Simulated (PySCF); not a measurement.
```xyz
3
charge 0, multiplicity 1
Si   -1.2379   -0.7581   -1.3083
Cl    0.6560   -1.1591   -2.0607
H    -1.1099   -1.7231   -0.1283
```

Work out the structure from the coordinates.

The molecule is ClHSi. The point group is Cs. Coordination: 1 Si bent.

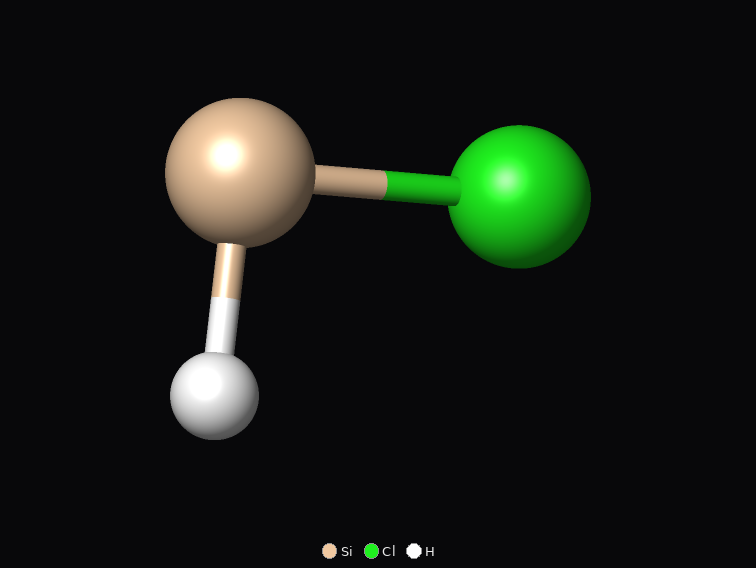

(Drawn from a calculation with PySCF.)

Timing: the PBE0-D4/def2-TZVP vibrational analysis behind this (3 atoms in its input) took 4.9 s of wall time on 4 threads of AMD EPYC 9R45. The host was shared, so the time is rough.
